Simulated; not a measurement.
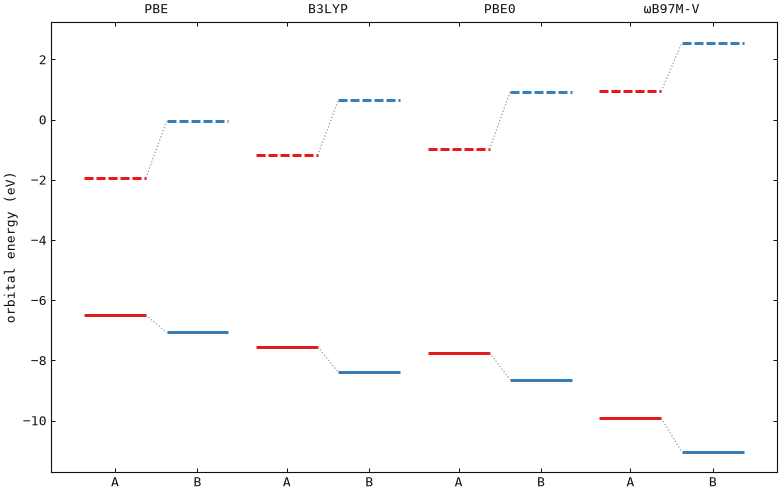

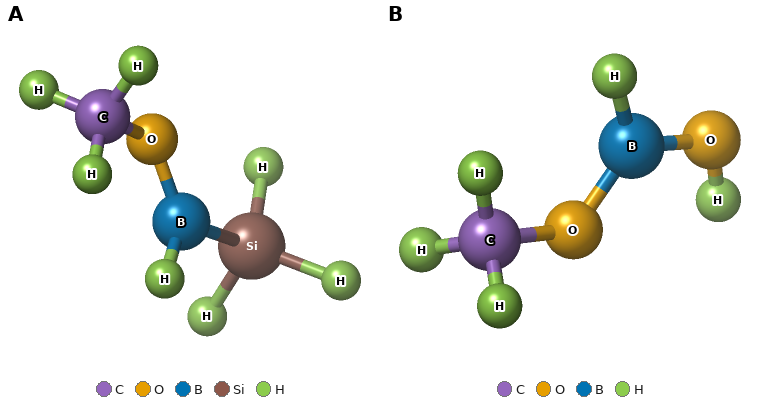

One change: A, CH₇BOSi (SMILES COB[SiH3]), becomes B, CH₅BO₂ (SMILES COBO). SiH₃ on B is replaced by OH. HOMO (solid) and LUMO (dashed) computed in def2-TZVPP at PBE0-D4/def2-TZVP geometries, both minima by their frequencies, gas phase. Empty levels above zero depend strongly on the basis.

What does the change do to HOMO and LUMO?

Answer. PBE: the HOMO falls by 0.58 eV, the LUMO rises by 1.89 eV, and the separation goes from 4.56 to 7.03 eV. B3LYP: the HOMO falls by 0.84 eV, the LUMO rises by 1.83 eV, and the separation goes from 6.38 to 9.04 eV. PBE0: the HOMO falls by 0.89 eV, the LUMO rises by 1.91 eV, and the separation goes from 6.77 to 9.57 eV. ωB97M-V: the HOMO falls by 1.12 eV, the LUMO rises by 1.61 eV, and the separation goes from 10.87 to 13.60 eV.

Do the functionals agree on the effect?

Answer. They agree on the direction for both levels; the HOMO shift lies between −1.12 and −0.58 eV and the LUMO shift between 1.61 and 1.91 eV, while the separations themselves differ by up to 6.6 eV between functionals.

Note: one conformer of each flexible molecule.
